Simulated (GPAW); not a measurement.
CO: geometry relaxation

- system: CO, SMILES [C-]#[O+]
- method: optB88-vdW/real-space grid, RKS, scalar-relativistic datasets (GPAW 26.7.0)

The atoms were displaced at random from an optimised geometry.

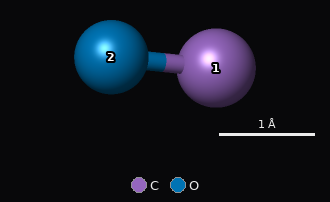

Figure 1. The starting structure (ball-and-stick view, seen at a tilt; atoms are numbered from 1 in the order of the input). Bond lengths as drawn: C–O 1.20 Å.

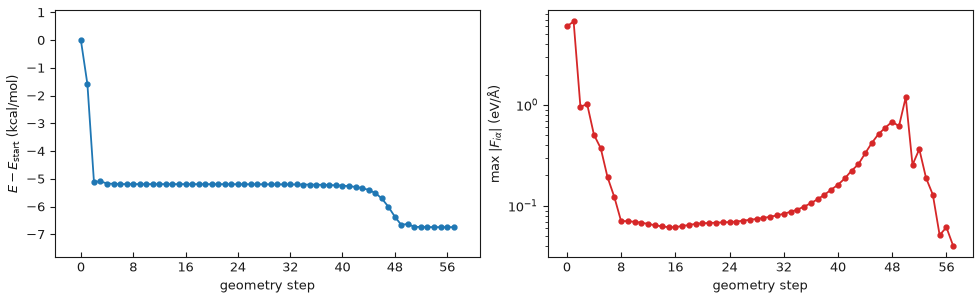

Figure 2. Progress of the relaxation, step by step (steps are counted from 0).

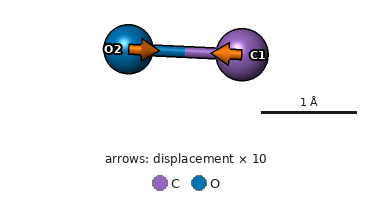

Figure 3. The starting structure with the displacements as orange arrows, magnified 10 times (ball-and-stick view, seen at a tilt). The two geometries are laid on each other by the best rigid fit. The largest moves after the best rigid fit, 0.034 Å, are those of C1 and O2. By element the largest moves are C 0.034 Å, O 0.034 Å. Among the contacts that change: C1–O2 1.200 → 1.132 Å. Over 57 geometry steps the energy falls by 6.74 kcal/mol. Largest force component: 6 eV/Å at the start, 0.04 eV/Å at the end. (Atoms are counted from 1 in the order of the input.)

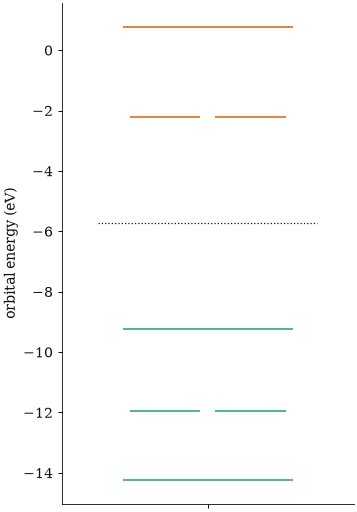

Figure 4. Orbital energies near the frontier; the dotted line parts filled from empty levels, and levels within 0.02 eV of each other stand side by side. Highest filled −9.25 eV, lowest empty −2.21 eV, 7.04 eV apart.

These pictures come from the run below.

Input (run.py)
```python
from ase.io import write
from ase.io.zmatrix import parse_zmatrix
from ase.optimize import FIRE2
from gpaw import GPAW

# Set up the molecule
zmat = """
C
O 1 r2
"""
values = dict(r2=1.200413)
atoms = parse_zmatrix(zmat, defs=values)
atoms.center(vacuum=4.0)

# GPAW settings
calc = GPAW(mode="fd",
            h=0.22,
            symmetry="off",
            xc={"name": "optB88-vdW", "backend": "libvdwxc"},
            maxiter=100,
            legacy_gpaw=True,
            txt="run.txt")
atoms.calc = calc

opt = FIRE2(atoms, trajectory="run.traj")
converged = opt.run(fmax=0.05, steps=60)
print("Converged:", converged)
print(f"Final energy = {atoms.get_potential_energy():.5f} eV")
print(f"r(O1-C0): {atoms.get_distance(1, 0):.4f} Ang")
write("relaxed.xyz", atoms)
```

Launched with:
```bash
OMP_NUM_THREADS=1 python run.py
```

Output
```
Step     Time          Energy          fmax
FIRE2:    0 00:00:00      -21.766623        5.987279
FIRE2:    1 00:00:12      -21.835539        6.718633
FIRE2:    2 00:00:30      -21.988201        0.960838
FIRE2:    3 00:00:39      -21.987351        1.016270
FIRE2:    4 00:00:51      -21.990784        0.506098
FIRE2:    5 00:00:57      -21.991264        0.372395
FIRE2:    6 00:01:02      -21.991645        0.192840
FIRE2:    7 00:01:08      -21.991733        0.122711
FIRE2:    8 00:01:14      -21.991745        0.070718
FIRE2:    9 00:01:16      -21.991747        0.070600
FIRE2:   10 00:01:18      -21.991750        0.069500
FIRE2:   11 00:01:20      -21.991755        0.068088
FIRE2:   12 00:01:22      -21.991760        0.066316
FIRE2:   13 00:01:24      -21.991767        0.064248
FIRE2:   14 00:01:27      -21.991775        0.062769
FIRE2:   15 00:01:29      -21.991784        0.061501
FIRE2:   16 00:01:31      -21.991794        0.061537
FIRE2:   17 00:01:34      -21.991806        0.063230
FIRE2:   18 00:01:36      -21.991819        0.064578
FIRE2:   19 00:01:39      -21.991833        0.066398
FIRE2:   20 00:01:42      -21.991848        0.067185
FIRE2:   21 00:01:45      -21.991866        0.067732
FIRE2:   22 00:01:48      -21.991884        0.068172
FIRE2:   23 00:01:51      -21.991905        0.068632
FIRE2:   24 00:01:54      -21.991927        0.069131
FIRE2:   25 00:01:58      -21.991951        0.069929
FIRE2:   26 00:02:01      -21.991977        0.071371
FIRE2:   27 00:02:05      -21.992005        0.072829
FIRE2:   28 00:02:09      -21.992036        0.074256
FIRE2:   29 00:02:12      -21.992072        0.075909
FIRE2:   30 00:02:16      -21.992115        0.078127
FIRE2:   31 00:02:20      -21.992168        0.080447
FIRE2:   32 00:02:24      -21.992232        0.083582
FIRE2:   33 00:02:28      -21.992312        0.087277
FIRE2:   34 00:02:33      -21.992411        0.091803
FIRE2:   35 00:02:38      -21.992537        0.098291
FIRE2:   36 00:02:42      -21.992699        0.106358
FIRE2:   37 00:02:47      -21.992912        0.116389
FIRE2:   38 00:02:53      -21.993198        0.128821
FIRE2:   39 00:02:58      -21.993593        0.144705
FIRE2:   40 00:03:03      -21.994149        0.161929
FIRE2:   41 00:03:09      -21.994950        0.186796
FIRE2:   42 00:03:15      -21.996127        0.222970
FIRE2:   43 00:03:22      -21.997930        0.257397
FIRE2:   44 00:03:28      -22.000798        0.330620
FIRE2:   45 00:03:36      -22.005524        0.420553
FIRE2:   46 00:03:43      -22.014046        0.516463
FIRE2:   47 00:03:51      -22.026897        0.596131
FIRE2:   48 00:03:59      -22.042513        0.684141
FIRE2:   49 00:04:07      -22.055698        0.614969
FIRE2:   50 00:04:16      -22.053745        1.189474
FIRE2:   51 00:04:28      -22.058800        0.254979
FIRE2:   52 00:04:36      -22.058526        0.364456
FIRE2:   53 00:04:44      -22.058906        0.188660
FIRE2:   54 00:04:48      -22.058976        0.129014
FIRE2:   55 00:04:52      -22.059025        0.051320
FIRE2:   56 00:04:57      -22.059023        0.061352
FIRE2:   57 00:05:01      -22.059029        0.040181
Converged: True
Final energy = -22.05903 eV
r(O1-C0): 1.1325 Ang
```

Trajectory as extended XYZ (Å, eV, eV/Å), 58 frames, from step=0 to step=57
```
2
Properties=species:S:1:pos:R:3:forces:R:3 step=0 energy=-21.76662
C     4.0000    4.0000    4.0000    5.9873   0.0000   0.0000
O     5.2004    4.0000    4.0000   -5.8955   0.0000   0.0000
2
Properties=species:S:1:pos:R:3:forces:R:3 step=1 energy=-21.83554
C     4.0599    4.0000    4.0000   -6.7186   0.0000   0.0000
O     5.1415    4.0000    4.0000    6.6452   0.0000   0.0000
2
Properties=species:S:1:pos:R:3:forces:R:3 step=2 energy=-21.98820
C     4.0390    4.0000    4.0000   -0.8505   0.0000   0.0000
O     5.1623    4.0000    4.0000    0.9608   0.0000   0.0000
2
Properties=species:S:1:pos:R:3:forces:R:3 step=3 energy=-21.98735
C     4.0310    4.0000    4.0000    1.0163   0.0000   0.0000
O     5.1710    4.0000    4.0000   -0.9252   0.0000   0.0000
2
Properties=species:S:1:pos:R:3:forces:R:3 step=4 energy=-21.99078
C     4.0333    4.0000    4.0000    0.5061   0.0000   0.0000
O     5.1685    4.0000    4.0000   -0.4024   0.0000   0.0000
2
Properties=species:S:1:pos:R:3:forces:R:3 step=5 energy=-21.99126
C     4.0340    4.0000    4.0000    0.3724   0.0000   0.0000
O     5.1680    4.0000    4.0000   -0.2644   0.0000   0.0000
2
Properties=species:S:1:pos:R:3:forces:R:3 step=6 energy=-21.99165
C     4.0349    4.0000    4.0000    0.1928   0.0000   0.0000
O     5.1673    4.0000    4.0000   -0.0803   0.0000   0.0000
2
Properties=species:S:1:pos:R:3:forces:R:3 step=7 energy=-21.99173
C     4.0360    4.0000    4.0000   -0.0044   0.0000   0.0000
O     5.1666    4.0000    4.0000    0.1227   0.0000   0.0000
2
Properties=species:S:1:pos:R:3:forces:R:3 step=8 energy=-21.99174
C     4.0358    4.0000    4.0000    0.0461   0.0000   0.0000
O     5.1667    4.0000    4.0000    0.0707   0.0000   0.0000
2
Properties=species:S:1:pos:R:3:forces:R:3 step=9 energy=-21.99175
C     4.0358    4.0000    4.0000    0.0466   0.0000   0.0000
O     5.1668    4.0000    4.0000    0.0706   0.0000   0.0000
2
Properties=species:S:1:pos:R:3:forces:R:3 step=10 energy=-21.99175
C     4.0358    4.0000    4.0000    0.0481   0.0000   0.0000
O     5.1668    4.0000    4.0000    0.0695   0.0000   0.0000
2
Properties=species:S:1:pos:R:3:forces:R:3 step=11 energy=-21.99175
C     4.0358    4.0000    4.0000    0.0500   0.0000   0.0000
O     5.1668    4.0000    4.0000    0.0681   0.0000   0.0000
2
Properties=species:S:1:pos:R:3:forces:R:3 step=12 energy=-21.99176
C     4.0359    4.0000    4.0000    0.0522   0.0000   0.0000
O     5.1669    4.0000    4.0000    0.0663   0.0000   0.0000
2
Properties=species:S:1:pos:R:3:forces:R:3 step=13 energy=-21.99177
C     4.0359    4.0000    4.0000    0.0549   0.0000   0.0000
O     5.1670    4.0000    4.0000    0.0642   0.0000   0.0000
2
Properties=species:S:1:pos:R:3:forces:R:3 step=14 energy=-21.99177
C     4.0360    4.0000    4.0000    0.0573   0.0000   0.0000
O     5.1670    4.0000    4.0000    0.0628   0.0000   0.0000
2
Properties=species:S:1:pos:R:3:forces:R:3 step=15 energy=-21.99178
C     4.0360    4.0000    4.0000    0.0595   0.0000   0.0000
O     5.1671    4.0000    4.0000    0.0615   0.0000   0.0000
2
Properties=species:S:1:pos:R:3:forces:R:3 step=16 energy=-21.99179
C     4.0361    4.0000    4.0000    0.0615   0.0000   0.0000
O     5.1672    4.0000    4.0000    0.0606   0.0000   0.0000
2
Properties=species:S:1:pos:R:3:forces:R:3 step=17 energy=-21.99181
C     4.0362    4.0000    4.0000    0.0632   0.0000   0.0000
O     5.1673    4.0000    4.0000    0.0601   0.0000   0.0000
2
Properties=species:S:1:pos:R:3:forces:R:3 step=18 energy=-21.99182
C     4.0363    4.0000    4.0000    0.0646   0.0000   0.0000
O     5.1674    4.0000    4.0000    0.0602   0.0000   0.0000
2
Properties=species:S:1:pos:R:3:forces:R:3 step=19 energy=-21.99183
C     4.0364    4.0000    4.0000    0.0664   0.0000   0.0000
O     5.1675    4.0000    4.0000    0.0609   0.0000   0.0000
2
Properties=species:S:1:pos:R:3:forces:R:3 step=20 energy=-21.99185
C     4.0365    4.0000    4.0000    0.0672   0.0000   0.0000
O     5.1676    4.0000    4.0000    0.0619   0.0000   0.0000
2
Properties=species:S:1:pos:R:3:forces:R:3 step=21 energy=-21.99187
C     4.0367    4.0000    4.0000    0.0677   0.0000   0.0000
O     5.1678    4.0000    4.0000    0.0633   0.0000   0.0000
2
Properties=species:S:1:pos:R:3:forces:R:3 step=22 energy=-21.99188
C     4.0368    4.0000    4.0000    0.0682   0.0000   0.0000
O     5.1679    4.0000    4.0000    0.0649   0.0000   0.0000
2
Properties=species:S:1:pos:R:3:forces:R:3 step=23 energy=-21.99190
C     4.0370    4.0000    4.0000    0.0686   0.0000   0.0000
O     5.1681    4.0000    4.0000    0.0665   0.0000   0.0000
2
Properties=species:S:1:pos:R:3:forces:R:3 step=24 energy=-21.99193
C     4.0371    4.0000    4.0000    0.0691   0.0000   0.0000
O     5.1682    4.0000    4.0000    0.0682   0.0000   0.0000
2
Properties=species:S:1:pos:R:3:forces:R:3 step=25 energy=-21.99195
C     4.0373    4.0000    4.0000    0.0699   0.0000   0.0000
O     5.1684    4.0000    4.0000    0.0698   0.0000   0.0000
2
Properties=species:S:1:pos:R:3:forces:R:3 step=26 energy=-21.99198
C     4.0375    4.0000    4.0000    0.0710   0.0000   0.0000
O     5.1686    4.0000    4.0000    0.0714   0.0000   0.0000
2
Properties=species:S:1:pos:R:3:forces:R:3 step=27 energy=-21.99201
C     4.0377    4.0000    4.0000    0.0723   0.0000   0.0000
O     5.1688    4.0000    4.0000    0.0728   0.0000   0.0000
2
Properties=species:S:1:pos:R:3:forces:R:3 step=28 energy=-21.99204
C     4.0379    4.0000    4.0000    0.0738   0.0000   0.0000
O     5.1690    4.0000    4.0000    0.0743   0.0000   0.0000
2
Properties=species:S:1:pos:R:3:forces:R:3 step=29 energy=-21.99207
C     4.0382    4.0000    4.0000    0.0758   0.0000   0.0000
O     5.1692    4.0000    4.0000    0.0759   0.0000   0.0000
2
Properties=species:S:1:pos:R:3:forces:R:3 step=30 energy=-21.99212
C     4.0384    4.0000    4.0000    0.0781   0.0000   0.0000
O     5.1695    4.0000    4.0000    0.0779   0.0000   0.0000
2
Properties=species:S:1:pos:R:3:forces:R:3 step=31 energy=-21.99217
C     4.0388    4.0000    4.0000    0.0804   0.0000   0.0000
O     5.1698    4.0000    4.0000    0.0802   0.0000   0.0000
2
Properties=species:S:1:pos:R:3:forces:R:3 step=32 energy=-21.99223
C     4.0392    4.0000    4.0000    0.0836   0.0000   0.0000
O     5.1702    4.0000    4.0000    0.0833   0.0000   0.0000
2
Properties=species:S:1:pos:R:3:forces:R:3 step=33 energy=-21.99231
C     4.0396    4.0000    4.0000    0.0872   0.0000   0.0000
O     5.1707    4.0000    4.0000    0.0873   0.0000   0.0000
2
Properties=species:S:1:pos:R:3:forces:R:3 step=34 energy=-21.99241
C     4.0402    4.0000    4.0000    0.0917   0.0000   0.0000
O     5.1713    4.0000    4.0000    0.0918   0.0000   0.0000
2
Properties=species:S:1:pos:R:3:forces:R:3 step=35 energy=-21.99254
C     4.0409    4.0000    4.0000    0.0970   0.0000   0.0000
O     5.1719    4.0000    4.0000    0.0983   0.0000   0.0000
2
Properties=species:S:1:pos:R:3:forces:R:3 step=36 energy=-21.99270
C     4.0417    4.0000    4.0000    0.1036   0.0000   0.0000
O     5.1727    4.0000    4.0000    0.1064   0.0000   0.0000
2
Properties=species:S:1:pos:R:3:forces:R:3 step=37 energy=-21.99291
C     4.0426    4.0000    4.0000    0.1123   0.0000   0.0000
O     5.1737    4.0000    4.0000    0.1164   0.0000   0.0000
2
Properties=species:S:1:pos:R:3:forces:R:3 step=38 energy=-21.99320
C     4.0438    4.0000    4.0000    0.1239   0.0000   0.0000
O     5.1749    4.0000    4.0000    0.1288   0.0000   0.0000
2
Properties=species:S:1:pos:R:3:forces:R:3 step=39 energy=-21.99359
C     4.0453    4.0000    4.0000    0.1396   0.0000   0.0000
O     5.1764    4.0000    4.0000    0.1447   0.0000   0.0000
2
Properties=species:S:1:pos:R:3:forces:R:3 step=40 energy=-21.99415
C     4.0471    4.0000    4.0000    0.1605   0.0000   0.0000
O     5.1783    4.0000    4.0000    0.1619   0.0000   0.0000
2
Properties=species:S:1:pos:R:3:forces:R:3 step=41 energy=-21.99495
C     4.0494    4.0000    4.0000    0.1868   0.0000   0.0000
O     5.1806    4.0000    4.0000    0.1805   0.0000   0.0000
2
Properties=species:S:1:pos:R:3:forces:R:3 step=42 energy=-21.99613
C     4.0524    4.0000    4.0000    0.2230   0.0000   0.0000
O     5.1836    4.0000    4.0000    0.2044   0.0000   0.0000
2
Properties=species:S:1:pos:R:3:forces:R:3 step=43 energy=-21.99793
C     4.0563    4.0000    4.0000    0.2541   0.0000   0.0000
O     5.1874    4.0000    4.0000    0.2574   0.0000   0.0000
2
Properties=species:S:1:pos:R:3:forces:R:3 step=44 energy=-22.00080
C     4.0614    4.0000    4.0000    0.2878   0.0000   0.0000
O     5.1925    4.0000    4.0000    0.3306   0.0000   0.0000
2
Properties=species:S:1:pos:R:3:forces:R:3 step=45 energy=-22.00552
C     4.0681    4.0000    4.0000    0.3556   0.0000   0.0000
O     5.1994    4.0000    4.0000    0.4206   0.0000   0.0000
2
Properties=species:S:1:pos:R:3:forces:R:3 step=46 energy=-22.01405
C     4.0770    4.0000    4.0000    0.4879   0.0000   0.0000
O     5.2092    4.0000    4.0000    0.5165   0.0000   0.0000
2
Properties=species:S:1:pos:R:3:forces:R:3 step=47 energy=-22.02690
C     4.0898    4.0000    4.0000    0.5961   0.0000   0.0000
O     5.2229    4.0000    4.0000    0.3320   0.0000   0.0000
2
Properties=species:S:1:pos:R:3:forces:R:3 step=48 energy=-22.04251
C     4.1088    4.0000    4.0000    0.1831   0.0000   0.0000
O     5.2393    4.0000    4.0000    0.6841   0.0000   0.0000
2
Properties=species:S:1:pos:R:3:forces:R:3 step=49 energy=-22.05570
C     4.1284    4.0000    4.0000    0.6150   0.0000   0.0000
O     5.2648    4.0000    4.0000   -0.2755   0.0000   0.0000
2
Properties=species:S:1:pos:R:3:forces:R:3 step=50 energy=-22.05374
C     4.1577    4.0000    4.0000   -1.1895   0.0000   0.0000
O     5.2818    4.0000    4.0000    0.9877   0.0000   0.0000
2
Properties=species:S:1:pos:R:3:forces:R:3 step=51 energy=-22.05880
C     4.1485    4.0000    4.0000   -0.2550   0.0000   0.0000
O     5.2793    4.0000    4.0000    0.2177   0.0000   0.0000
2
Properties=species:S:1:pos:R:3:forces:R:3 step=52 energy=-22.05853
C     4.1460    4.0000    4.0000    0.3323   0.0000   0.0000
O     5.2816    4.0000    4.0000   -0.3645   0.0000   0.0000
2
Properties=species:S:1:pos:R:3:forces:R:3 step=53 energy=-22.05891
C     4.1468    4.0000    4.0000    0.1563   0.0000   0.0000
O     5.2809    4.0000    4.0000   -0.1887   0.0000   0.0000
2
Properties=species:S:1:pos:R:3:forces:R:3 step=54 energy=-22.05898
C     4.1470    4.0000    4.0000    0.0969   0.0000   0.0000
O     5.2806    4.0000    4.0000   -0.1290   0.0000   0.0000
2
Properties=species:S:1:pos:R:3:forces:R:3 step=55 energy=-22.05902
C     4.1473    4.0000    4.0000    0.0197   0.0000   0.0000
O     5.2802    4.0000    4.0000   -0.0513   0.0000   0.0000
2
Properties=species:S:1:pos:R:3:forces:R:3 step=56 energy=-22.05902
C     4.1475    4.0000    4.0000   -0.0614   0.0000   0.0000
O     5.2798    4.0000    4.0000    0.0314   0.0000   0.0000
2
Properties=species:S:1:pos:R:3:forces:R:3 step=57 energy=-22.05903
C     4.1475    4.0000    4.0000   -0.0402   0.0000   0.0000
O     5.2799    4.0000    4.0000    0.0100   0.0000   0.0000
```

Key numbers

- outcome: converged
- energy relative to the program's reference atoms: −22.0590 eV
- largest force: 0.040 eV/Å
- HOMO: −9.25 eV
- LUMO: −2.21 eV
- dipole moment: 0.17 D
- hardware: 1 thread of Arm Neoverse V1, 24 GiB of memory available, shared host
- wall time: 5.3 min
- peak memory: 0.28 GiB

Remarks

On so coarse a grid the energy depends on the position of the molecule, which gives spurious forces.
